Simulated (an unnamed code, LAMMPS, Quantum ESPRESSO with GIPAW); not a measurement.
# B8K6O15: 11B MQMAS, from peak positions to sites

The model is a borate glass of 29 atoms, B8K6O15, relaxed by DFT; shifts by GIPAW (PBE, against BF3·OEt2), field gradients by PAW. The triple-quantum MAS spectrum is simulated at 9.4 T (128.4 MHz, spin 3/2), sheared, with both axes in ppm so that δ_F1 = δ_iso − (10/17) δ_QIS and the centre of gravity δ_F2 = δ_iso + δ_QIS.

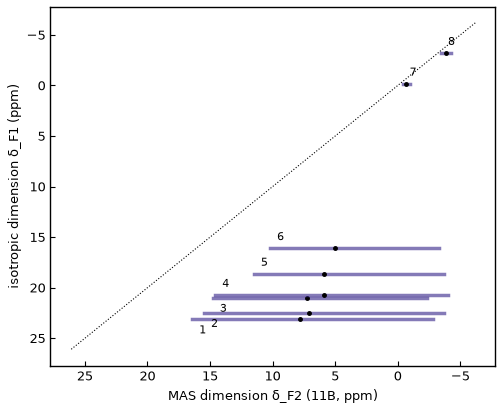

Each bar is the ridge of one atom, or of like atoms, drawn over its width; the dot is its centre of gravity, and the dotted line is δ_F1 = δ_F2.

| ridge | atoms | δ_F1 (ppm) | δ_F2 (ppm) |
| --- | --- | --- | --- |
| 1 | 1 | 23.14 | 7.79 |
| 2 | 1 | 22.50 | 7.11 |
| 3 | 1 | 21.01 | 7.27 |
| 4 | 1 | 20.74 | 5.90 |
| 5 | 1 | 18.64 | 5.87 |
| 6 | 1 | 16.11 | 5.03 |
| 7 | 1 | -0.16 | -0.66 |
| 8 | 1 | -3.19 | -3.83 |

Q: What are the isotropic shift and the quadrupolar product behind each ridge?

δ_iso = (17 δ_F1 + 10 δ_F2) / 27 and δ_QIS = (17/27)(δ_F2 − δ_F1) = −25000 (P_Q/ν0)² ppm, with P_Q = |C_Q| (1 + η²/3)^½.

| ridge | δ_iso (ppm) | P_Q (MHz) | surroundings in the model | mean bond (Å) | bridge angle (°) |
| --- | --- | --- | --- | --- | --- |
| 1 | 17.5 | 2.53 | B[3] | 1.394 | 124 |
| 2 | 16.8 | 2.53 | B[3] | 1.387 | 134 |
| 3 | 15.9 | 2.39 | B[3] | 1.397 | 139 |
| 4 | 15.2 | 2.48 | B[3] | 1.392 | 144 |
| 5 | 13.9 | 2.30 | B[3] | 1.382 | 136 |
| 6 | 12.0 | 2.15 | B[3] | 1.380 | 135 |
| 7 | -0.3 | 0.45 | B[4] | 1.487 | 128 |
| 8 | -3.4 | 0.51 | B[4] | 1.485 | 148 |

The last columns come from the model and can't be read from the spectrum alone. By surroundings the 11B shifts are B[3]: 12.0 to 17.5; B[4]: -3.4 to -0.3 ppm. Over the 6 sites of class B[3], δ_iso rises with the mean bond length, by 2.3 ppm for each 0.01 Å (correlation +0.78; few points, so a rough guide). A cell this small, quenched at 100 K/ps, samples local units but gives no reliable shares of them. Strain and the lack of motion tend to raise the couplings of tetrahedral and modifier sites above measured ones. The k mesh (2×2×2, shifted) is coarse and was not converged for this cell. The reference line of 11B has a scatter of 0.19 ppm.

Measured cost of this study's runs, whether or not they are used above (PBE, K6B8O15, 29 atoms, k-mesh 2×2×2), on shared hosts:

| program | run | cutoff | hardware | wall time |
| --- | --- | --- | --- | --- |
| unnamed code | SCF and fields at the nuclei | 420 eV | 4 threads of Arm Neoverse V1 | 13 s |

Each time is that of one step. Some steps read the files of earlier runs, which need not all be listed here.

[Hosts, paths, dates, database ids (printed as entryN), source tags and the programs' standing remarks are cut or masked in the printed files.]

[Where a shifted k mesh is named, it is that of the shielding runs; field gradients and relaxations by the unnamed code can have run on the unshifted mesh.]

[This study's Quantum ESPRESSO runs used a patched development version (8.0dev).]
